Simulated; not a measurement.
A series of calculations on CH₈NPSi

### Relaxation

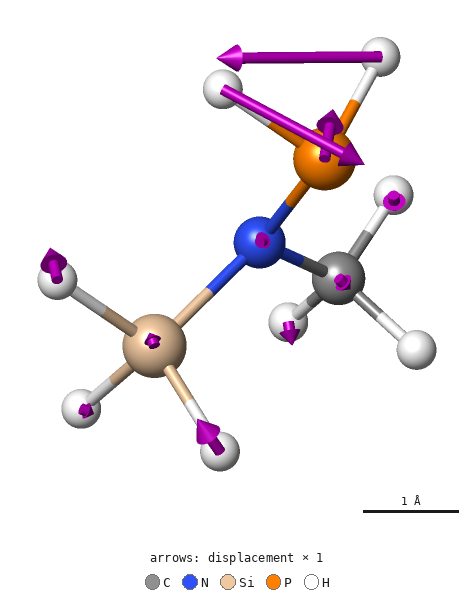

This is a relaxation of CH₈NPSi. The starting structure is drawn; purple arrows show the displacements, at their true length. The two geometries are superimposed by the best rigid fit.

The picture is a ball-and-stick view, seen from a free direction.

The run was meant to prepare an end point of a later path (torsion) calculation, from a guessed geometry; whether the relaxed structure still is that end point isn't judged here.

Method: RKS revPBE-D4/6-31G*. Set-up: no spin polarisation; force threshold 0.015 eV/Å; at most 40 steps.

Atoms of which element are displaced furthest, and by how much?

Hydrogen: up to 1.90 Å, against 0.71 Å for phosphorus.

What did the optimiser do to the structure, and how much energy did it gain?

The energy falls by 75.5 kJ/mol in 20 accepted moves (22 points after the start). The largest force component goes from 3.9 to 0.011 eV/Å. The line search rejected the trial steps at points 3, 9 of the run, counted from 0. The atom that moves furthest after the best rigid fit is an H atom (1.90 Å). Largest moves by element: H 1.90 Å, P 0.71 Å, C 0.21 Å, Si 0.17 Å, N 0.17 Å. Among the contacts that change: P–Si 2.718 → 3.050 Å, N–P 1.651 → 1.747 Å, N–Si 1.689 → 1.757 Å, C–N 1.407 → 1.475 Å. Among the angles between lasting bonds that change: Si–N–P 109.0° → 121.0°, N–C–H 114.9° → 109.4°, H–Si–H 105.7° → 110.7°. Among other motions, groups turn about N–P by about 110°.

### Relaxation

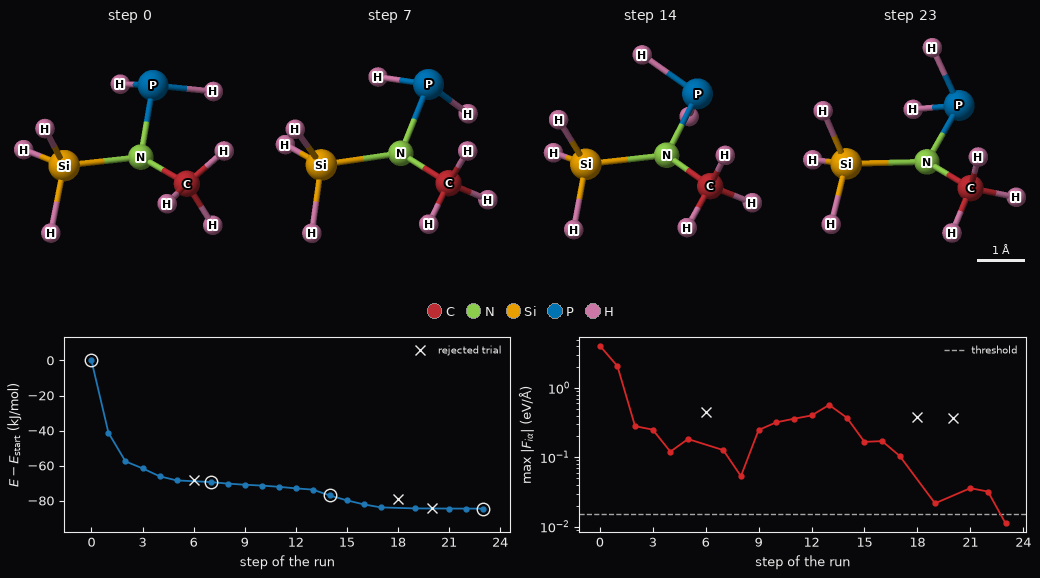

Frames of a relaxation of CH$_{8}$NPSi, marked on the history of the run. Style: ball-and-stick. Shown from a free direction.

The run was meant to prepare an end point of a later path (torsion) calculation, from a guessed geometry; whether the relaxed structure still is that end point isn't judged here.

Level of theory: RKS revPBE-D4/6-31G*.

Input file:
```yaml
crystal:
  periodic: [false, false, false]
  atoms:
    - { symbol: C, position_ang: [-0.3893, 1.1516, -0.753] }
    - { symbol: "N", position_ang: [0.0093, -0.0967, -0.2404] }
    - { symbol: Si, position_ang: [-0.55779, -1.53443, -0.9207] }
    - { symbol: P, position_ang: [1.60181, -0.28189, 0.15465] }
    - { symbol: H, position_ang: [-0.973, 1.0708, -1.7321] }
    - { symbol: H, position_ang: [-1.0946, 1.7421, -0.064] }
    - { symbol: H, position_ang: [0.4434, 1.8519, -0.979] }
    - { symbol: H, position_ang: [-0.32643, -2.70657, -0.01719] }
    - { symbol: H, position_ang: [0.02872, -1.78225, -2.3005] }
    - { symbol: H, position_ang: [-2.04772, -1.44532, -1.09811] }
    - { symbol: H, position_ang: [1.80482, 0.82938, 1.02182] }
    - { symbol: H, position_ang: [1.56376, -1.24127, 1.15927] }
basis:
  gaussian: { orbitals: "6-31G*" }
hamiltonian:
  xc: revpbe
  dispersion: d4
relax:
  f_tol: 0.015
  max_steps: 40
```

Launched with:
```bash
dft run input.yaml --threads 1 --pin off --max-ram 2048MiB --backend cpu --events-out ev --progress --plain --runs-dir out
```

### What happens along the run?

The largest move after the best rigid fit is that of H11, 2.01 Å. Largest moves by element: H 2.01 Å, P 0.87 Å, C 0.21 Å, N 0.17 Å, Si 0.07 Å. Among the contacts that change: Si3–P4 2.718 → 3.046 Å, N2–P4 1.651 → 1.747 Å, C1–N2 1.407 → 1.476 Å, N2–Si3 1.689 → 1.757 Å. Among the angles between lasting bonds that change: Si3–N2–P4 109.0° → 120.8°, H8–Si3–H10 105.7° → 110.7°, H5–C1–H6 103.7° → 108.1°. Among other motions, groups turn about N2–P4 by about 110°, C1–N2 by about 60°. After 20 accepted moves (23 points after the start) the energy has fallen by 84.5 kJ/mol. Largest force component: 4.1 eV/Å at the start, 0.011 eV/Å at the end. The line search rejected the trial steps at points 6, 18, 20 of the run, counted from 0. Cost: 3.1 min on 1 thread of Intel(R) Xeon(R) Processor @ 2.50GHz (Skylake/Cascade Lake), with other jobs on the host, peak memory 0.16 GiB. From step 0 to 7: H11 moves most (0.73 Å), energy −69.4 kJ/mol. From step 7 to 14: H11 moves most (0.96 Å), energy −7.67 kJ/mol. From step 14 to 23: H atoms move most (0.73 Å), energy −7.49 kJ/mol.

```csv
step,"E − E(0), kJ/mol","largest force component, eV/Å",note
0,0.00,4.0825,
1,-41.30,2.0681,
2,-57.58,0.2812,
3,-61.54,0.2506,
4,-66.06,0.1206,
5,-68.42,0.1833,
6,-68.04,0.4500,rejected
7,-69.36,0.1269,
8,-70.25,0.0534,
9,-70.89,0.2473,
10,-71.38,0.3195,
11,-72.07,0.3597,
12,-72.97,0.4012,
13,-73.68,0.5689,
14,-77.03,0.3731,
15,-79.79,0.1670,
16,-82.11,0.1712,
17,-83.83,0.1044,
18,-78.97,0.3850,rejected
19,-84.40,0.0217,
20,-84.00,0.3654,rejected
21,-84.49,0.0358,
22,-84.52,0.0320,
23,-84.52,0.0111,
```

### Path

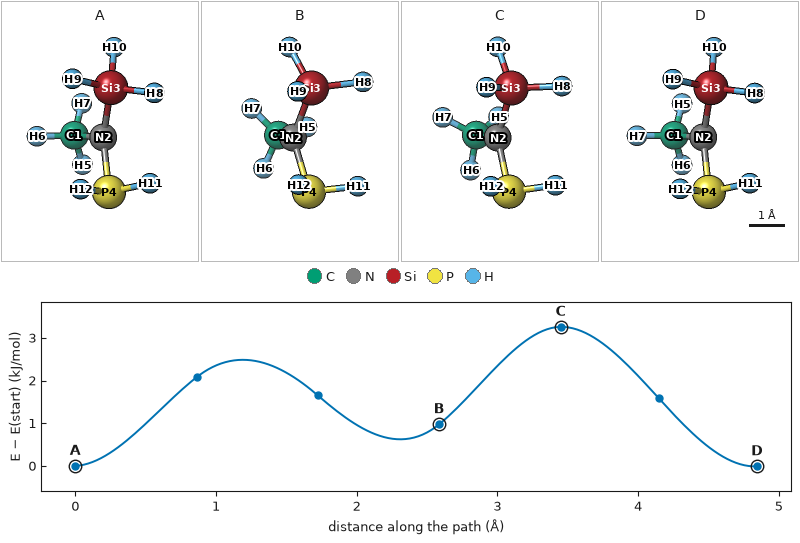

A nudged-elastic-band calculation for CH$_{8}$NPSi. Images are numbered from 0 (start) to 6 (end). Frames A to D are images 0, 3, 4, 6. The picture is a ball-and-stick view, seen from a free direction.

All numbers below come from an electronic-structure code, RKS revPBE-D4/6-31G*. Run with 5 movable images; climbing image; force threshold 0.03 eV/Å; iteration limit 46; starting path by image-dependent pair potential.

### What happens along the path, and what is the barrier?

The barrier is about 3.26 kJ/mol in both directions, with image 4 at the top; the ends have the same energy. The profile has 2 maxima (images 1, 4) with a dip at image 3 (+0.98 kJ/mol), so the process runs in steps. The path has more than one stage, and so few images may leave a stage unresolved. No bond forms or breaks between the ends. Bond angles that change up to the highest image, for instance: N2–C1–H6 113.2° → 109.5°, N2–P4–H11 97.6° → 100.5°. The band converged in 15 iterations. The largest component of the band force went from 0.64 to 0.028 eV/Å. The climbing image converged on the top of the path. Its vibrational analysis gives one imaginary mode (128i cm⁻¹), as a transition state must have.
